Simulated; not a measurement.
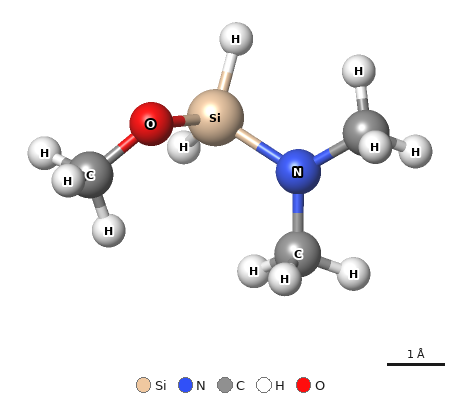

C$_{3}$H$_{11}$NOSi, before the relaxation. Style: ball-and-stick. Shown at a tilt.

The run prepares the start of a later molecular dynamics calculation, from a guessed geometry.

Computed with RHF/def2-SVP.

Input file:
```yaml
crystal:
  periodic: [false, false, false]
  atoms:
    - { symbol: Si, position_ang: [0.0, 0.0, 0.0] }
    - { symbol: "N", position_ang: [0.0, 0.0, 1.82] }
    - { symbol: C, position_ang: [-1.2162, -0.3762, 2.555] }
    - { symbol: H, position_ang: [-1.8642, -0.9999, 1.9045] }
    - { symbol: H, position_ang: [-0.9378, -0.9533, 3.4614] }
    - { symbol: H, position_ang: [-1.7663, 0.5401, 2.8549] }
    - { symbol: C, position_ang: [1.2162, 0.3762, 2.555] }
    - { symbol: H, position_ang: [1.4641, -0.4163, 3.2916] }
    - { symbol: H, position_ang: [2.0585, 0.4943, 1.8418] }
    - { symbol: H, position_ang: [1.0457, 1.3351, 3.0874] }
    - { symbol: H, position_ang: [1.3768, 0.0, -0.4862] }
    - { symbol: O, position_ang: [-0.7913, 1.3709, -0.5594] }
    - { symbol: C, position_ang: [-2.1512, 1.4177, -0.9653] }
    - { symbol: H, position_ang: [-2.7687, 0.8215, -0.2614] }
    - { symbol: H, position_ang: [-2.5023, 2.4707, -0.9639] }
    - { symbol: H, position_ang: [-2.2473, 0.9975, -1.9882] }
    - { symbol: H, position_ang: [-0.6877, -1.1914, -0.4862] }
basis:
  gaussian: { orbitals: def2-SVP }
hamiltonian:
  xc: hf
relax:
  f_tol: 0.02
  max_steps: 40
```

Command:
```bash
dft run input.yaml --threads 2 --pin off --max-ram 3072MiB --backend cpu --events-out ev --progress --plain --runs-dir out
```

### Where does the relaxation end?

Over 19 accepted moves (21 points after the start) the energy falls by 10.1 kcal/mol. Largest force component: 2.5 eV/Å at the start, 0.0067 eV/Å at the end. The line search rejected the trial steps at points 13, 14 of the run, counted from 0. The forces were under the threshold at step 15 (counted from 0), but the run went on from there. The atom that moves furthest after the best rigid fit is H14 (1.44 Å). Largest moves by element: H 1.44 Å, C 0.50 Å, O 0.45 Å, Si 0.27 Å, N 0.22 Å. Some distances before and after: Si1–N2 1.820 → 1.721 Å, O12–C13 1.420 → 1.390 Å, Si1–O12 1.679 → 1.652 Å, N2–C3 1.470 → 1.444 Å. Bond angles that change, for instance: C3–N2–C7 120.0° → 114.0°, H11–Si1–O12 109.5° → 104.1°, N2–Si1–O12 109.5° → 114.7°. Among other motions, groups turn about Si1–O12 by about 35°, Si1–N2 by about 25°, O12–C13 by about 20°. Cost: 67 s on 2 threads of Arm Neoverse V1, with other jobs on the host, peak memory 0.38 GiB.

The structure at the end:

```xyz
17

Si   -0.0422   -0.2658   -0.0366
N    -0.0816   -0.1481    1.6798
C    -1.1081   -0.7310    2.5116
H    -1.7681   -1.3689    1.9244
H    -0.6725   -1.3496    3.3038
H    -1.7279    0.0330    2.9964
C     0.8572    0.6830    2.3988
H     1.3614    0.1188    3.1908
H     1.6275    1.0674    1.7291
H     0.3688    1.5459    2.8667
H     1.3467   -0.4233   -0.5013
O    -0.5822    1.0767   -0.8328
C    -1.8511    1.6436   -0.7942
H    -2.1012    2.0053    0.2075
H    -1.8814    2.4908   -1.4784
H    -2.6228    0.9308   -1.1025
H    -0.8941   -1.4215   -0.4020
```

After the run, drawn alike:

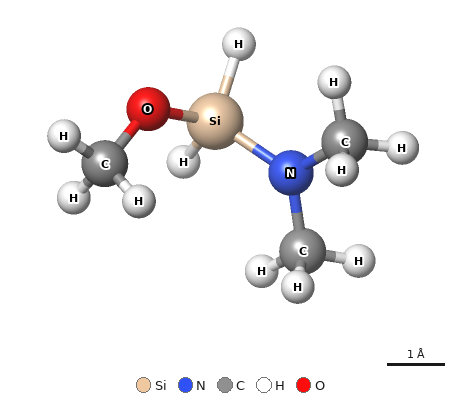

Limits of the set-up: Hartree-Fock leaves out electron correlation.
